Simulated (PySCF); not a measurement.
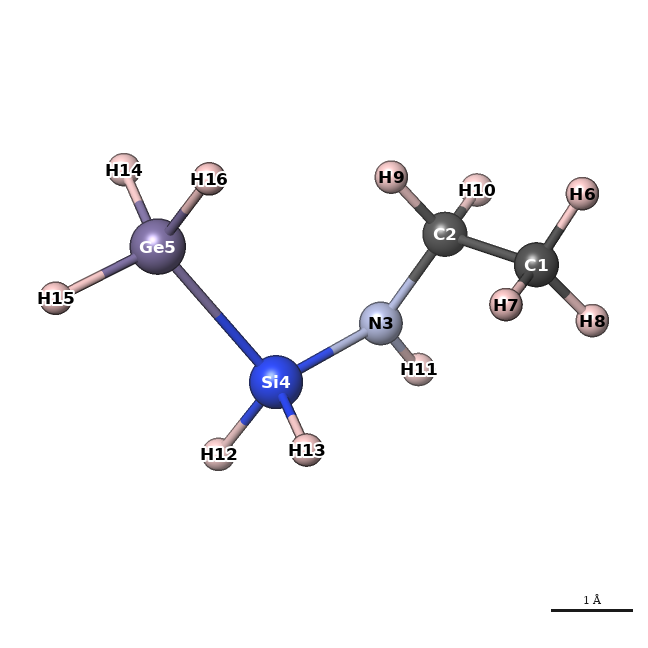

Orthographic view with a scale bar. The geometry was computed by an optimisation with PBE0-D3(BJ)/def2-SVP. No frequency run is at hand to confirm it as a minimum.

Give an XYZ file in the frame of the picture: x to the right, y up, z towards the viewer, origin at the mean of the atomic positions.

```xyz
16
C2H11GeNSi
C    2.26   0.25   0.35
C    1.12   0.63  -0.58
N    0.32  -0.48  -1.05
Si  -0.98  -1.21  -0.18
Ge  -2.46   0.48   0.62
H    2.84   1.14   0.66
H    1.89  -0.25   1.26
H    2.96  -0.45  -0.14
H    0.45   1.34  -0.07
H    1.52   1.18  -1.45
H    0.79  -1.06  -1.74
H   -1.70  -2.11  -1.13
H   -0.60  -2.06   1.00
H   -2.88   1.44  -0.51
H   -3.73  -0.17   1.21
H   -1.82   1.32   1.74
```

Time and hardware: the PBE0-D3(BJ)/def2-SVP geometry optimisation behind this (16 atoms in its input) took 2 min (wall time) on one thread (processor not recorded).
